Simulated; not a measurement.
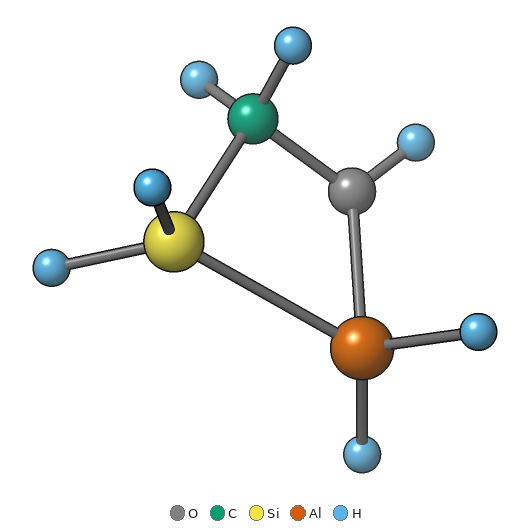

The picture shows a molecular structure as a ball-and-stick model.

The computed structure is the end point of a PBE0-D4/def2-TZVP optimisation.

**Give the formula.**

CH7AlOSi, 11 atoms: 1 carbon, 7 hydrogen, 1 aluminium, 1 oxygen and 1 silicon.

**Count the bonded pairs by element.**

2 Si–H, 2 C–H, 2 Al–H, 1 C–O, 1 C–Si, 1 O–H, 1 Al–O, 1 Al–Si. Sticks follow a distance rule.

More results for the same structure follow; atom numbers are the same in all pictures, views and colours differ.

**Shape**

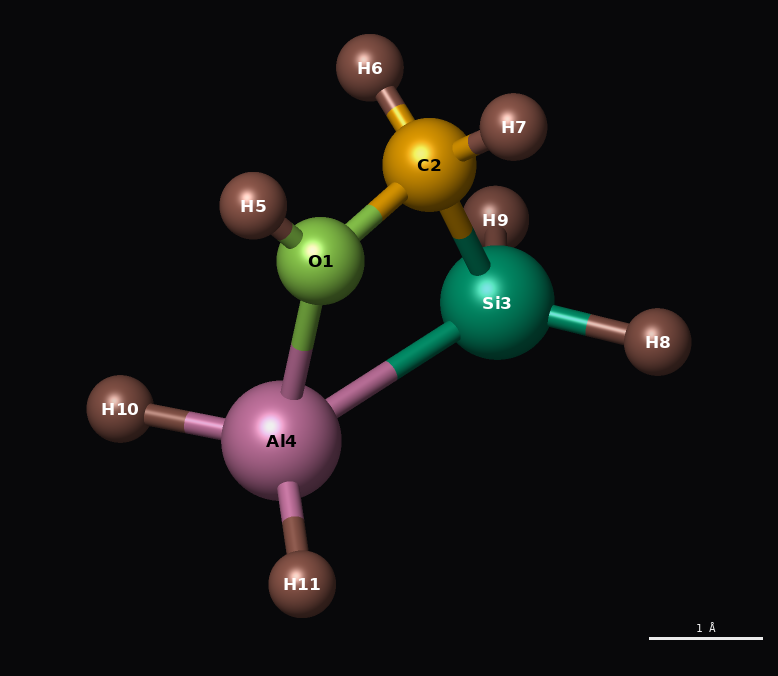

Give the bond lengths.

```tsv
bond	length (Å)
O1–C2	1.471
O1–Al4	1.997
O1–H5	0.962
C2–Si3	1.938
C2–H6	1.092
C2–H7	1.091
Si3–Al4	2.461
Si3–H8	1.491
Si3–H9	1.491
Al4–H10	1.596
Al4–H11	1.592
```

**Dipole moment**

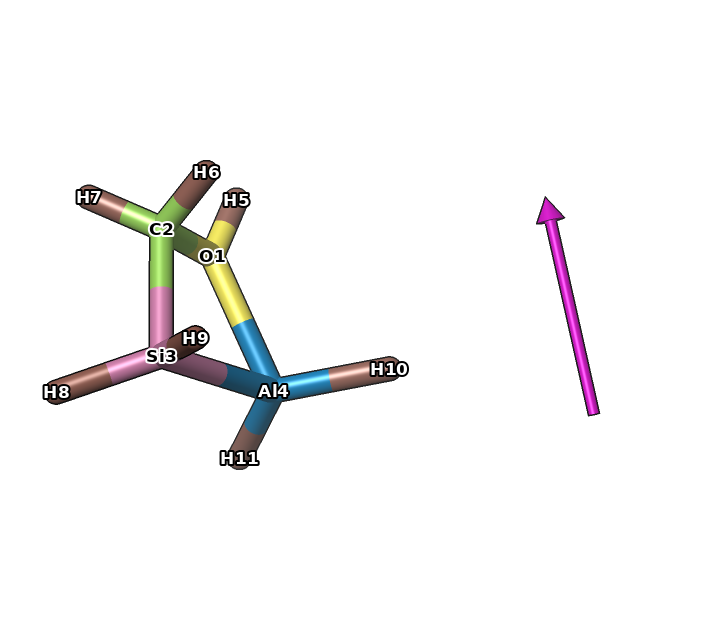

The arrow beside the molecule shows the direction of the dipole moment, from the negative to the positive end (its length means nothing). Level of theory: RKS PBE0-D4/def2-TZVP.

**Estimate the dipole moment.**

3.77 D; it points from the side of H11 to the side of H6, H7 (the outermost atoms at the two ends).

**Levels of theory compared**

Program: an electronic-structure code.

Compare HOMO–LUMO gap (eV), HOMO energy (eV) at these levels: BHLYP-D4/def2-TZVPP; HSE06 (plane-wave form)-D4/def2-TZVPP; PBE-D4/def2-TZVPP; PBE0-D4/def2-SVP; PBE0-D4/def2-TZVPP; r2SCAN-D4/def2-TZVPP; r2SCAN0-D4/def2-TZVPP; revPBE-D4/def2-TZVPP; ωB97M-V/def2-TZVPP; ωB97X-V/def2-TZVPP.

```
                                level  HOMO–LUMO gap (eV)  HOMO energy (eV)
                  BHLYP-D4/def2-TZVPP                7.78             −7.68
HSE06 (plane-wave form)-D4/def2-TZVPP                5.31             −6.35
                    PBE-D4/def2-TZVPP                4.19             −5.71
                     PBE0-D4/def2-SVP                6.41             −6.74
                   PBE0-D4/def2-TZVPP                6.07             −6.74
                 r2SCAN-D4/def2-TZVPP                4.85             −5.92
                r2SCAN0-D4/def2-TZVPP                6.48             −6.88
                 revPBE-D4/def2-TZVPP                4.24             −5.67
                   ωB97M-V/def2-TZVPP                9.59             −8.75
                   ωB97X-V/def2-TZVPP               10.20             −8.97
```

**Charges**

The questions are on Mulliken charges. Properties computed with RKS B3LYP-D4/def2-TZVPP.

**Which atom carries the highest charge (most positive or least negative)?**

Al4 (0.35 e).

**And the lowest?**

O1 (−0.20 e).

Give the Mulliken charges atom by atom.

```tsv
atom	value (e)
O1	−0.20
C2	−0.17
Si3	0.06
Al4	0.35
H5	0.19
H6	0.13
H7	0.13
H8	−0.07
H9	−0.07
H10	−0.18
H11	−0.17
```

Mulliken values depend strongly on the basis set and can even reverse the polarity of a bond.

Time and hardware: 12 timed runs behind this (inputs of 11 atoms) took 1.6 to 55 s of wall time each (median 7.5 s), on 2 threads of Arm Neoverse V1. Of these: PBE0-D4/def2-SVP single point, 1.6 s; PBE-D4/def2-TZVPP single point, 4.4 s; BHLYP-D4/def2-TZVPP single point, 6 s; r2SCAN-D4/def2-TZVPP single point, 9 s; wB97X-V/def2-TZVPP single point, 15 s; PBE0-D4/def2-TZVP relaxation, 55 s. Launch command: `dft run in.yaml --threads 2 --pin off --events-out ev --progress --plain --max-ram 4352MiB`. The times give a sense of scale, and aren't a controlled comparison. The hosts were shared, and the program was a development build.
